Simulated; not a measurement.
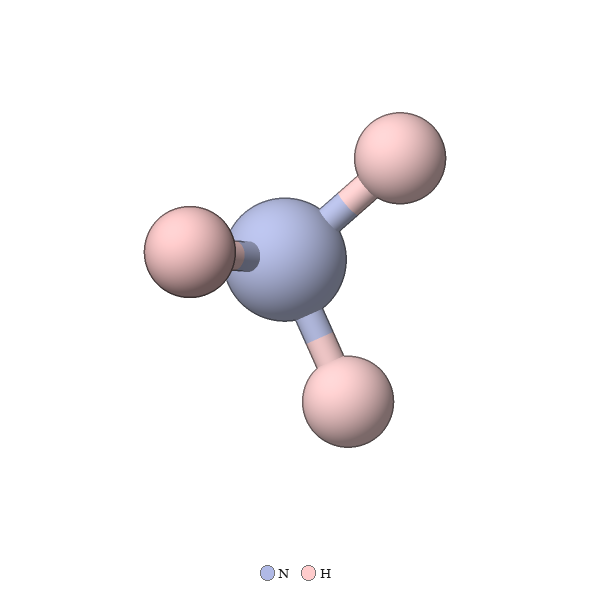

Ball-and-stick drawing of a structure.

Computed geometry: PBE0-D4/def2-TZVP optimisation.

Give the formula.

NH3, 4 atoms: 1 nitrogen and 3 hydrogen.

Count the bonded pairs by element.

3 N–H. Sticks follow a distance rule.

How many sets of symmetry-equivalent atoms are there?

2: 1 N, 3 H.

The parts below concern this one geometry. Atoms keep their numbers from picture to picture.

**Shape**

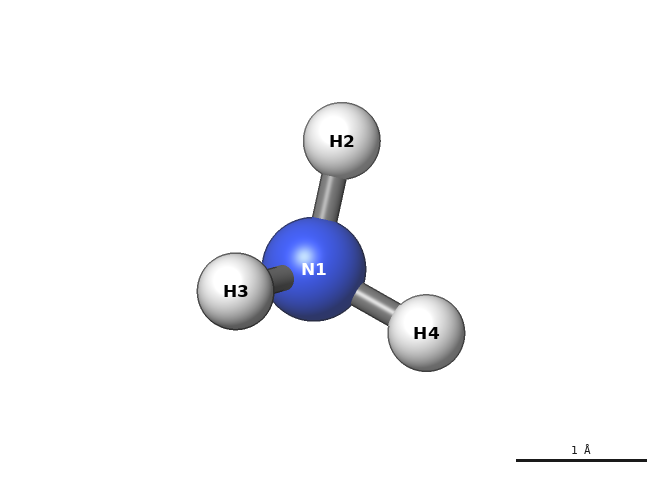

The atoms are numbered.

List the bonds and their lengths.

| bond | length (Å) |
| --- | --- |
| N1–H2 | 1.013 |
| N1–H3 | 1.013 |
| N1–H4 | 1.013 |

**Vibrations**

Harmonic vibrations computed with RKS PBE0-D4/def2-TZVP at a stationary point of the same level.

List the wavenumbers.

6 modes: 1031, 1670, 1670, 3502, 3631, 3631 cm⁻¹.

**Charges**

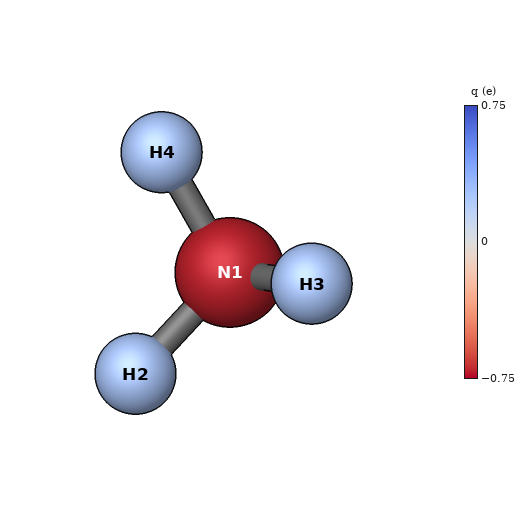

Atoms are coloured by their Mulliken charges. Properties computed with RKS PBE0-D4/def2-TZVP.

Give the Mulliken charges atom by atom.

```json
{"atom": "N1", "value (e)": "−0.70"}
{"atom": "H2", "value (e)": "0.23"}
{"atom": "H3", "value (e)": "0.23"}
{"atom": "H4", "value (e)": "0.23"}
```

**Thermal motion**

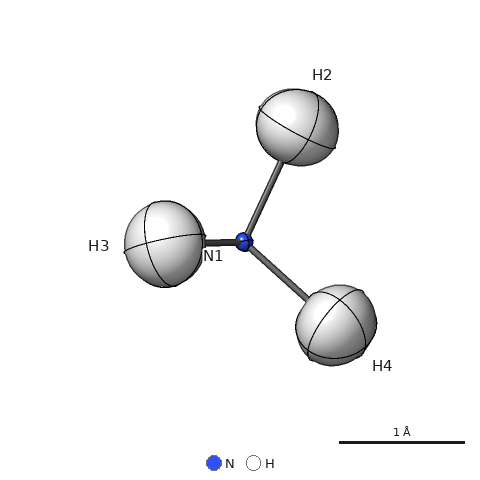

Displacement ellipsoids at the 50 % level, enlarged 3 times, from the internal vibrations of the free molecule (harmonic, no overall translation or rotation; no half-axis is drawn under 0.075 Å). Vibrations computed with RKS PBE0-D4/def2-TZVP. Temperature: 100 K.

Which atom has the largest mean-square displacement?

H2, H3, H4, with U_eq = 0.0051 Å².

Give the displacement parameters, one line for each set of equivalent atoms.

```
      atom  U_eq (Å²)   rms amplitudes (Å)
        N1    0.00011  0.008, 0.008, 0.014
H2, H3, H4     0.0051  0.066, 0.073, 0.074
```

Mulliken values depend strongly on the basis set and can even reverse the polarity of a bond.

Wall-clock times with 4 atoms in the input: PBE0-D4/def2-TZVP relaxation, 1.9 s; PBE0-D4/def2-TZVP vibrational analysis, 6.5 s. They ran on 4 threads of Intel Xeon at 2.5 GHz. Launch command: `dft run in.yaml --threads 4 --pin off --events-out ev --progress --plain --max-ram 9574MiB`. Each time covers all that its run computed. The hosts were shared with other jobs. The program was a development build.
